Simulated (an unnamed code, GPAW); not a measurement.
**Work function of 1T-SbSBr under In2Se2, AA' at several levels**

How far do functional and basis move the work function of 1T-SbSBr under In2Se2, AA'? Where a layer proves gapped, the work function hangs on where the smearing puts the Fermi level, and the band edges take its place.

Calculated with GPAW 26.7.0 and the unnamed code; unnamed-code plane waves; layer without images along its normal, relaxation of atoms and in-plane cell, with D3(BJ) dispersion, in the first sound run; inputs show where later runs differ.

### Step 1. The starting structure

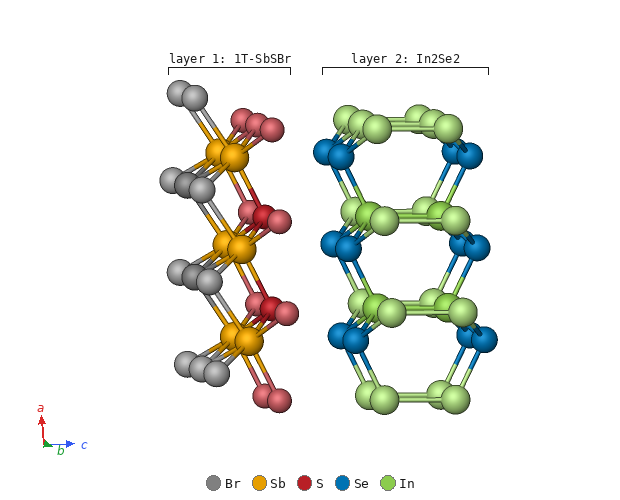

The cell as given, from the side, with the c axis across the page (bromine grey, antimony orange, sulfur red, selenium blue, indium green). 2×1×1 cells are drawn. Some periodic images of atoms are drawn too.

The cell holds 7 atoms: 1 Br, 1 Sb, 1 S, 2 Se and 2 In. Its edges and angles: a = 4.095 Å, b = 4.095 Å, c = 24.995 Å, α = 90.0°, β = 90.0°, γ = 120.0°. Regions: layer 1: 1T-SbSBr, 3 atoms (1 Br, 1 Sb and 1 S); layer 2: In2Se2, 4 atoms (2 Se and 2 In). Vacuum lies along c.

### Step 2. Relaxation

The atoms are relaxed first, since the surface dipole, and with it the work function, follows the positions of the outer layers.

Contents of input.yaml:

```yaml
crystal:
  lattice:
    - [4.095125, 0.0, 0.0]
    - [-2.0475625, 3.5464822817, 0.0]
    - [0.0, 0.0, 24.9946636305]
  atoms:
    - { symbol: Br, position: [0.6666666667, 0.3333333333, 0.2800597801] }
    - { symbol: Sb, position: [0.0, 0.0, 0.3437258186] }
    - { symbol: S, position: [0.3333333333, 0.6666666667, 0.3921538738] }
    - { symbol: Se, position: [0.0, 0.0, 0.5141799208] }
    - { symbol: In, position: [0.3333333333, 0.6666666667, 0.5602479435] }
    - { symbol: In, position: [0.3333333333, 0.6666666667, 0.6738721972] }
    - { symbol: Se, position: [0.0, 0.0, 0.7199402199] }
  periodic: [true, true, false]
kpoints:
  mp_grid: { grid: [9, 9, 1] }
hamiltonian:
  xc: pbe
  dispersion: d3bj
scf:
  occupations: { method: fermi_dirac, width: 0.05 }
relax:
  f_tol: 0.01
  max_steps: 90
  cell: {}
```

Run with:

```console
> dft run input.yaml --threads 4 --pin off --max-ram 8192MiB --backend cpu --events-out ev --progress --plain --runs-dir out
```

Numbers of over 12 decimals in the logs are rounded to 6 here.

The log of the run:

```text
Warning: crystal.periodic: the lattice vector that does not repeat stood 0.000° off the slab's normal, 24.995 Å along it as the deck builds it. The run solves the slab on a vector along the normal, 45.789 Å long, with every atom where it was (on the deck's vector they left 14.00 Å outside them, and the widest stretch free of ions among them is 3.05 Å). A fractional position that the run reports is one of the run's ce [...]
crystal.periodic: the lattice vector that does not repeat stood 0.000° off the slab's normal, 24.995 Å along it as the deck builds it. The run solves the slab on a vector along the normal, 45.789 Å long, with every atom where it was (on the deck's vector they left 14.00 Å outside them, and the widest stretch free of ions among them is 3.05 Å). A fractional position that the run reports is one of the run's cell, which [...]
Engine: dft, aarch64-unknown-linux-gnu
Pseudopotentials: kind: paw
Pseudopotential: Br, paw, valence charge 7, recommended cutoff 420 eV (normal), Br.paw
Pseudopotential: Sb, paw, valence charge 15, recommended cutoff 420 eV (normal), Sb.paw
Pseudopotential: S, paw, valence charge 6, recommended cutoff 420 eV (normal), S.paw
Pseudopotential: Se, paw, valence charge 16, recommended cutoff 420 eV (normal), Se.paw
Pseudopotential: In, paw, valence charge 13, recommended cutoff 420 eV (normal), In.paw
Functional definition: PBE
  parameter kappa = 0.804
  parameter beta = 0.066725
  exchange = pbe_x(kappa = kappa, mu = beta*pi^2/3)
  correlation = pbe_c(beta = beta)
Crystal: 7 atoms, lattice volume = 665.012 Å³
Basis set: ecut = 420 eV, 12921 PW (Γ), exchange–correlation on 60×60×640 points (8 copies of the dense FFT grid, shifted against one another)
Bands: 52, of which v1, the nominal top of the filled ones, is band 43 counted from 1 (42 counted from 0)
Symmetry: 6 space group operations
Space group: P3m1 (ITA 156), of the structure as read, at distance tolerance 8.7e-5 Å
k-points: 12 of 81 (time reversal used)
Non-local potential: Br, projectors of the file, l = 0: 2, l = 1: 2, l = 2: 2
Non-local potential: Sb, projectors of the file, l = 0: 2, l = 1: 2, l = 2: 2, l = 3: 2
Non-local potential: S, projectors of the file, l = 0: 2, l = 1: 2, l = 2: 2
Non-local potential: Se, projectors of the file, l = 0: 2, l = 1: 2, l = 2: 3, l = 3: 1
Non-local potential: In, projectors of the file, l = 0: 2, l = 1: 2, l = 2: 2, l = 3: 2
PAW form: soft (Blöchl's): semilocal exchange-correlation on the pseudo side does not see the compensation charge
PAW one-centre angular grid: Br, 110 points (default); XC on 64 Gauss nodes
PAW one-centre angular grid: Sb, 590 points (default); XC on 64 Gauss nodes
PAW one-centre angular grid: S, 110 points (default); XC on 64 Gauss nodes
PAW one-centre angular grid: Se, 590 points (default); XC on 64 Gauss nodes
PAW one-centre angular grid: In, 590 points (default); XC on 64 Gauss nodes
Initial density: superposition of atomic densities (neutral atoms: chi_scale 0, normalization atom), corrected by the library's trained network
Initial wavefunctions: pseudopotential atomic-orbital guess
Functional: x = pbe(κ = 0.804, μ = 0.219515), c = pbe(β = 0.066725)
SCF iter   1: F=—  HF=-32308.301524 eV  |F-HF|=—  |Δ(HF+E_count)|=         —  Δρ=1.22e-3  dr2=5.52e-2  ethr=1.77e-3  ⟨swp⟩=16.5  Hψ=3696  notcnv=0  defer=2
preconditioner: auto → Resta (q_TF=auto, 1.940 Å⁻¹)  ε∞=1.8  [insulator: Δε(μ)=0.478 eV  Ē_g=12.281 eV  σ=0.050 eV  W_gap=0.97  n_scr=94 (ndim 8)  ℏωp=10.8 eV  f_vac=0.686  D(μ)=0.02/eV (n_scr^D=0)  ε∞_Penn≈1.8  vacuum switching on, ρ_ref=1.1e-2 e/Å³]
SCF iter   2: F=—  HF=-32308.300204 eV  |F-HF|=—  |Δ(HF+E_count)|=   1.32e-3  Δρ=7.29e-4  dr2=5.70e-2  ethr=6.42e-5  ⟨swp⟩=3.7  Hψ=1334  notcnv=0  defer=36
preconditioner: auto → LDOS  [insulator: Δε(μ)=0.431 eV  Ē_g=12.213 eV  σ=0.050 eV  W_gap=0.59  n_scr=94 (ndim 8)  ℏωp=10.8 eV  f_vac=0.686  D(μ)=0.39/eV (n_scr^D=4)  ε∞_Penn≈1.8  β→1.0]
SCF iter   3: F=—  HF=-32308.297706 eV  |F-HF|=—  |Δ(HF+E_count)|=   2.50e-3  Δρ=5.75e-4  dr2=1.99e-2  ethr=6.42e-5  ⟨swp⟩=2.3  Hψ=743  notcnv=0  defer=36
SCF iter   4: F=—  HF=-32308.295995 eV  |F-HF|=—  |Δ(HF+E_count)|=   1.71e-3  Δρ=2.76e-4  dr2=3.72e-3  ethr=2.31e-5  ⟨swp⟩=2.2  Hψ=849  notcnv=0  defer=30
SCF iter   5: F=—  HF=-32308.295638 eV  |F-HF|=—  |Δ(HF+E_count)|=   3.57e-4  Δρ=1.21e-4  dr2=6.52e-4  ethr=4.33e-6  ⟨swp⟩=2.9  Hψ=764  notcnv=0  defer=30
SCF iter   6: F=—  HF=-32308.295601 eV  |F-HF|=—  |Δ(HF+E_count)|=   3.67e-5  Δρ=3.73e-5  dr2=2.87e-5  ethr=7.58e-7  ⟨swp⟩=2.2  Hψ=813  notcnv=0  defer=30
SCF iter   7: F=—  HF=-32308.295595 eV  |F-HF|=—  |Δ(HF+E_count)|=   5.40e-6  Δρ=1.30e-5  dr2=1.35e-6  ethr=3.34e-8  ⟨swp⟩=3.2  Hψ=1164  notcnv=0  defer=30
SCF iter   8: F=—  HF=-32308.295596 eV  |F-HF|=—  |Δ(HF+E_count)|=   4.66e-7  Δρ=4.50e-6  dr2=1.94e-7  ethr=1.57e-9  ⟨swp⟩=2.8  Hψ=1213  notcnv=0  defer=30
SCF iter   9: F=-32308.295596 eV  HF=-32308.295596 eV  |F-HF|=9.20e-9  |Δ(HF+E_count)|=   1.64e-7  Δρ=1.66e-6  dr2=3.11e-8  ethr=1.16e-10  ⟨swp⟩=6.3  Hψ=2689  notcnv=0
SCF 1 converged in 9 iterations: F = -32308.295596 eV  dr2 = 3.11e-8
  greatest PAW one-centre occupation: 1.000 electrons in one spin orbital (limit 2), on the Se atom at site 3 (counted from 0), in its partial waves of l = 2
relax step   1: F+E_penalty+E_count = -32308.29559608 eV  Δ(F+E_penalty+E_count) = +0.000e0 eV  max|allowed force component| = 1.439e0 eV/Å  Δτ_max = 0.0000 Å  P = +1.932 N/m  Ω = 665.012 Å³  fix = [c, alpha, beta]  reactions: c +0.000 N/m  (9 SCF iters, dr2 threshold 1.00e-7 eV, accepted)
Crystal: 7 atoms, lattice volume = 663.149 Å³
Basis set: ecut = 420 eV, 12885 PW (Γ), exchange–correlation on 60×60×640 points (8 copies of the dense FFT grid, shifted against one another)
Initial density: handed on by an earlier stage of this run
Initial wavefunctions: those handed on with the density
iter 1 solved again at ethr=4.55e-4 eV; its pass at ethr=3.10e-3 eV (dr2=3.91e-1 eV) is discarded
SCF iter   1: F=—  HF=-32308.612795 eV  |F-HF|=—  |Δ(HF+E_count)|=         —  Δρ=3.15e-3  dr2=3.96e-1  ethr=4.55e-4  ⟨swp⟩=2.3  Hψ=3427  notcnv=0
preconditioner: auto → Resta (q_TF=auto, 1.941 Å⁻¹)  ε∞=1.8  [insulator: Δε(μ)=0.599 eV  Ē_g=12.009 eV  σ=0.050 eV  W_gap=0.99  n_scr=94 (ndim 8)  ℏωp=10.8 eV  f_vac=0.681  D(μ)=0.01/eV (n_scr^D=0)  ε∞_Penn≈1.8  vacuum switching on, ρ_ref=1.0e-2 e/Å³]
SCF iter   2: F=—  HF=-32308.692006 eV  |F-HF|=—  |Δ(HF+E_count)|=   7.92e-2  Δρ=4.98e-3  dr2=1.44e0  ethr=4.55e-4  ⟨swp⟩=5.1  Hψ=1442  notcnv=0  defer=10  recentre
[...]
SCF 3 converged in 9 iterations: F = -32308.632809 eV  dr2 = 4.79e-8
relax step   3: F+E_penalty+E_count = -32308.63280878 eV  Δ(F+E_penalty+E_count) = -7.473e-2 eV  max|allowed force component| = 1.882e-1 eV/Å  Δτ_max = 0.0680 Å  P = -1.087 N/m  Ω = 644.034 Å³  energy of the carried Pulay correction = +1.043e-3 eV  fix = [c, alpha, beta]  reactions: c -0.000 N/m  (9 SCF iters, dr2 threshold 7.00e-7 eV, accepted)
[...]
relax step   4: F+E_penalty+E_count = -32308.63953151 eV  Δ(F+E_penalty+E_count) = -6.723e-3 eV  max|allowed force component| = 8.975e-2 eV/Å  Δτ_max = 0.0215 Å  P = -0.828 N/m  Ω = 642.461 Å³  energy of the carried Pulay correction = +1.123e-3 eV  fix = [c, alpha, beta]  reactions: c -0.000 N/m  (7 SCF iters, dr2 threshold 7.00e-7 eV, accepted)
[...]
relax step   5: F+E_penalty+E_count = -32308.64827298 eV  Δ(F+E_penalty+E_count) = -8.741e-3 eV  max|allowed force component| = 1.213e-1 eV/Å  Δτ_max = 0.1849 Å  P = -0.227 N/m  Ω = 633.128 Å³  energy of the carried Pulay correction = +1.599e-3 eV  fix = [c, alpha, beta]  reactions: c -0.000 N/m  (9 SCF iters, dr2 threshold 5.03e-7 eV, accepted)
[...]
relax step   6: F+E_penalty+E_count = -32308.65143179 eV  Δ(F+E_penalty+E_count) = -3.159e-3 eV  max|allowed force component| = 6.156e-2 eV/Å  Δτ_max = 0.0545 Å  P = +0.072 N/m  Ω = 631.493 Å³  energy of the carried Pulay correction = +1.683e-3 eV  fix = [c, alpha, beta]  reactions: c +0.000 N/m  (7 SCF iters, dr2 threshold 7.00e-7 eV, accepted)
[...]
relax step   7: F+E_penalty+E_count = -32308.65162089 eV  Δ(F+E_penalty+E_count) = -1.891e-4 eV  max|allowed force component| = 6.805e-3 eV/Å  Δτ_max = 0.0108 Å  P = -0.022 N/m  Ω = 632.292 Å³  energy of the carried Pulay correction = +1.642e-3 eV  fix = [c, alpha, beta]  reactions: c -0.000 N/m  (7 SCF iters, dr2 threshold 2.37e-7 eV, accepted)
Basis set: ecut = 420 eV, 12465 PW (Γ), exchange–correlation on 54×54×640 points (8 copies of the dense FFT grid, shifted against one another)
Initial wavefunctions: pseudopotential atomic-orbital guess (no wavefunctions were taken with the density)
iter 1 solved again at ethr=1.36e-6 eV; its pass at ethr=3.10e-3 eV (dr2=1.17e-3 eV) is discarded
SCF iter   1: F=—  HF=-32308.649884 eV  |F-HF|=—  |Δ(HF+E_count)|=         —  Δρ=3.42e-5  dr2=1.32e-6  ethr=1.36e-6  ⟨swp⟩=4.8  Hψ=5920  notcnv=0
eigensolver tolerance schedule: the retry pair's looser diagonalisation over-reported the residual by 881.65 of it (diagonalisation noise at 0.63 of the residual, at the tolerance the schedule requests for it); recorded, not acted on — ethr = c·dr2/N_el stays at c = 1.0e-1
preconditioner: auto → Resta (q_TF=auto, 1.957 Å⁻¹)  ε∞=1.8  [insulator: Δε(μ)=0.990 eV  Ē_g=12.078 eV  σ=0.050 eV  W_gap=1.00  n_scr=94 (ndim 8)  ℏωp=11.1 eV  f_vac=0.672  D(μ)=0.00/eV (n_scr^D=0)  ε∞_Penn≈1.8  vacuum switching on, ρ_ref=1.1e-2 e/Å³]
SCF iter   2: F=—  HF=-32308.650007 eV  |F-HF|=—  |Δ(HF+E_count)|=   1.23e-4  Δρ=1.66e-5  dr2=4.69e-7  ethr=1.54e-9  ⟨swp⟩=4.9  Hψ=1828  notcnv=0
SCF iter   3: F=—  HF=-32308.650007 eV  |F-HF|=—  |Δ(HF+E_count)|=   5.74e-7  Δρ=6.87e-6  dr2=1.74e-6  ethr=5.46e-10  ⟨swp⟩=2.4  Hψ=1026  notcnv=0  recentre
SCF iter   4: F=—  HF=-32308.650007 eV  |F-HF|=—  |Δ(HF+E_count)|=   1.16e-7  Δρ=3.85e-6  dr2=2.55e-7  ethr=5.46e-10  ⟨swp⟩=3.0  Hψ=862  notcnv=0
SCF iter   5: F=—  HF=-32308.650007 eV  |F-HF|=—  |Δ(HF+E_count)|=  5.06e-10  Δρ=1.17e-6  dr2=2.09e-8  ethr=2.97e-10  ⟨swp⟩=2.0  Hψ=856  notcnv=0
SCF iter   6: F=—  HF=-32308.650007 eV  |F-HF|=—  |Δ(HF+E_count)|=   1.06e-9  Δρ=5.56e-7  dr2=1.30e-8  ethr=2.43e-11  ⟨swp⟩=2.8  Hψ=1018  notcnv=0
SCF iter   7: F=—  HF=-32308.650007 eV  |F-HF|=—  |Δ(HF+E_count)|=   1.08e-9  Δρ=2.72e-7  dr2=1.29e-9  ethr=1.51e-11  ⟨swp⟩=1.2  Hψ=626  notcnv=0
SCF iter   8: F=—  HF=-32308.650007 eV  |F-HF|=—  |Δ(HF+E_count)|=  1.02e-10  Δρ=8.97e-8  dr2=4.27e-11  ethr=1.50e-12  ⟨swp⟩=2.6  Hψ=938  notcnv=0
SCF iter   9: F=-32308.650007 eV  HF=-32308.650007 eV  |F-HF|=5.75e-10  |Δ(HF+E_count)|=  1.96e-10  Δρ=3.17e-8  dr2=4.79e-12  ethr=1.00e-12  ⟨swp⟩=8.6  Hψ=3623  notcnv=0
SCF 8 converged in 9 iterations: F = -32308.650007 eV  dr2 = 4.79e-12
relax step   8: F+E_penalty+E_count = -32308.65000705 eV  Δ(F+E_penalty+E_count) = +1.614e-3 eV  max|allowed force component| = 6.897e-3 eV/Å  Δτ_max = 0.0000 Å  P = -0.023 N/m  Ω = 632.292 Å³  fix = [c, alpha, beta]  reactions: c -0.000 N/m  stress off target by 2.28e-2 N/m on what of the cell is left free  SCF on the basis re-selected at this cell (its energy is not comparable with the rows above)  (9 SCF iters)
basis re-selected at this cell: Δ(F+E_penalty+E_count) = +1.614e-3 eV, ΔP = -0.001 N/m vs the last step (what re-selecting the basis moved, of the pressure what is left beyond the Pulay correction that the steps carried, after the strain that the cell walked since its last selection, with what the two solves' SCF thresholds leave and, on support functions, any second-order correction that the steps lacked; it is no measure of the basis error at this ecutwfc). The dense FFT grid was sized anew with the basis: this SCF ran on 27×27×320 points, the steps before it on 30×30×320, so part of this shift can come from that change (see relax.cell in the input reference). [rest of the remark cut]
SCF converged after 9 iterations
Free energy (F): -32308.650007 eV
Harris-Foulkes:  -32308.650007 eV  (|F-HF|=5.75e-10)
Internal energy: -32308.650003 eV  (E = F + TS)
E sigma→0 (E₀):  -32308.650005 eV
Entropy (-TS):   -0.000004 eV (-0.001 meV/atom)
Fermi energy:    -5.293490 eV
--- Per-component energies (eV) ---
  E_band       = -2198.888943
  E_kinetic    = 1166.389744
  E_local      = -347150.381919  (includes V_loc(G=0)·N_el)
  E_nonlocal   = 2.385995
  E_hartree    = 172568.993236
  E_xc         = -1137.413632
  E_vxc        = -679.729745  (∫ρ·V_xc dr)
  E_paw        = -19552.458504  (= ΣΔE_a)
  E_vpaw       = -675.538388  (= ΣTr[D̂ρ^β])
  E_aug_tail   = -0.001157  (compensation charges beyond the density's cutoff)
  E_ewald      = 161795.694589
  E_disp       = -1.858356  (pairwise vdW)
  E_smearing   = -0.000004  (= −TS)
  E_closure    = 0.000000  (closes the sum)
  Σ components = -32308.650007   (vs F -32308.650007, Δ=0.00e0)
--- Forces (eV/Å), atoms counted from 1 ---
  atom   1  Br     0.00000000    -0.00000000     0.00195357
  atom   2  Sb     0.00000000    -0.00000000    -0.00689676
  atom   3  S     -0.00000000     0.00000000     0.00517539
  atom   4  Se     0.00000000     0.00000000     0.00152966
  atom   5  In     0.00000000    -0.00000000     0.00105029
  atom   6  In     0.00000000    -0.00000000    -0.00260994
  atom   7  Se     0.00000000     0.00000000    -0.00020158
  max |Σ_I F_I| component: 6.15e-7 eV/Å
--- 2D stress c σ (N/m, compression-positive) ---
       -0.022822       0.000000      -0.000000
        0.000000      -0.022822      -0.000000
       -0.000000      -0.000000      -0.000000
  P = ½ c Tr σ = -0.0228 N/m
--- Relaxed structure (7 steps of the walk, 7 accepted, 1 SCFs on fresh bases) ---
  F+E_penalty+E_count = -32308.65000705 eV   max|allowed force component| = 6.897e-3 eV/Å   (the final SCF, on the basis selected at the relaxed cell)
  cell:  # Å, volume = 632.2918 Å³
    - [3.993110, -7.55059918408515e-18, 0]
    - [-1.996555, 3.458135, 0]
    - [0, 0, 45.789327]
  atoms:
    - { symbol: Br, position: [0.666667, 0.333333, 0.144357] }
    - { symbol: Sb, position: [5.2867763092775005e-18, -1.3216940769962556e-17, 0.186220] }
    - { symbol: S, position: [0.333333, 0.666667, 0.215980] }
    - { symbol: Se, position: [5.286776309277495e-18, -1.3216940769962567e-17, 0.279703] }
    - { symbol: In, position: [0.333333, 0.666667, 0.308313] }
    - { symbol: In, position: [0.333333, 0.666667, 0.369313] }
    - { symbol: Se, position: [5.286776309277496e-18, -1.3216940769962562e-17, 0.397997] }
```

Elapsed: 78 s, on 4 threads of Arm Neoverse V2, shared host; peak memory 1.3 GiB; 4.9 min of CPU time.

Relaxation path:

```tsv
step	energy less that of the first step (eV)	largest force component (eV/Å)	volume (Å³)
1	0.0000	1.4395	665.01
2	-0.2625	0.7999	663.15
3	-0.3372	0.1882	644.03
4	-0.3439	0.0897	642.46
5	-0.3527	0.1213	633.13
6	-0.3558	0.0616	631.49
7	-0.3560	0.0068	632.29
8*	-0.3544	0.0069	632.29
```

Relaxation steps marked * repeat the geometry before them on a plane-wave basis chosen anew for their cell, so energy and pressure can jump there.

The run keeps the 6 symmetry operations that it works with, so distortions that break them were not tested.

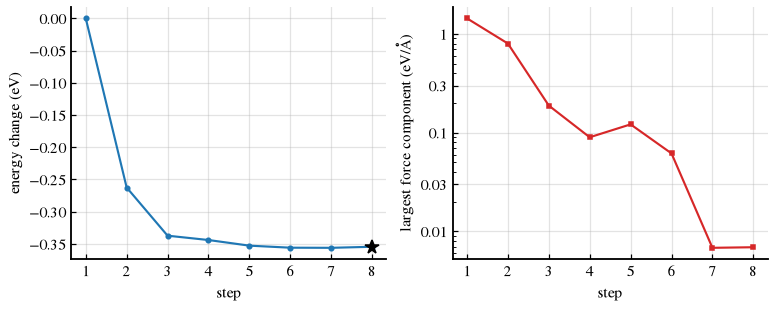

Energy and largest force along the relaxation. Stars mark steps on a basis chosen anew.

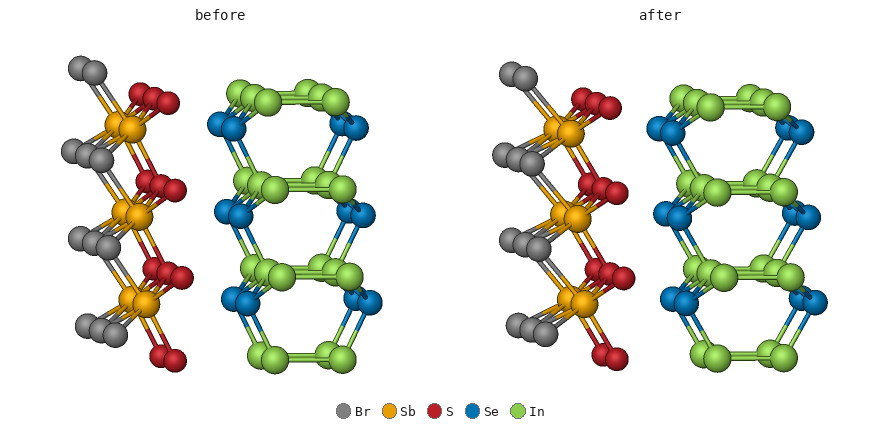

The structure before and after the relaxation, drawn at the same scale.

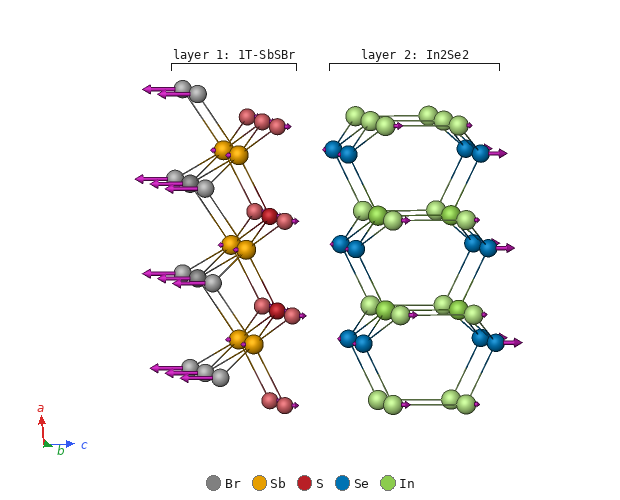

Displacements in the relaxation, exaggerated, measured against the changing cell; the longest in the cell stands for 0.39 Å. 2×1×1 cells are drawn. Some periodic images of atoms are drawn too.

```tsv
cell as run	before	after	change
a (Å)	4.095	3.993	-2.5 %
b (Å)	4.095	3.993	-2.5 %
```

The atoms that moved most (Å, along periodic axes as changes of fractional coordinates times the final cell, across vacuum about the mean position):

```tsv
atom	dx	dy	dz	length
Br1	0.000	0.000	-0.390	0.390
Se7	0.000	0.000	0.229	0.229
In5	0.000	0.000	0.114	0.114
S3	0.000	0.000	0.088	0.088
In6	0.000	0.000	0.067	0.067
Sb2	0.000	0.000	-0.064	0.064
Se4	0.000	0.000	-0.044	0.044
```

Final coordinates:

```cif
data_structure
_symmetry_space_group_name_H-M 'P 1'
_symmetry_Int_Tables_number 1
_cell_length_a 3.9931
_cell_length_b 3.9931
_cell_length_c 45.7893
_cell_angle_alpha 90.000
_cell_angle_beta 90.000
_cell_angle_gamma 120.000
_cell_volume 632.29
loop_
_atom_site_label
_atom_site_type_symbol
_atom_site_fract_x
_atom_site_fract_y
_atom_site_fract_z
_atom_site_occupancy
Br1 Br 0.66667 0.33333 0.14436 1
Sb2 Sb 0.00000 0.00000 0.18622 1
S3 S 0.33333 0.66667 0.21598 1
Se4 Se 0.00000 0.00000 0.27970 1
In5 In 0.33333 0.66667 0.30831 1
In6 In 0.33333 0.66667 0.36931 1
Se7 Se 0.00000 0.00000 0.39800 1
```

This step gave:

- free energy: -32308.6500 eV
- gap by band count: 0.9901 eV
- symmetry operations: 6

The relaxation lowered the energy of the cell by 0.354 eV.

(Part 1 of 3 ends here.)

[Logs are printed without paths, hosts, clocks, repeated set-up lines and the standing remarks that a program may print on its own settings, such as how far it seeks lower states.]

[Hosts, paths, dates, database ids (printed as entryN), source tags and the programs' standing remarks are cut or masked in the printed files.]
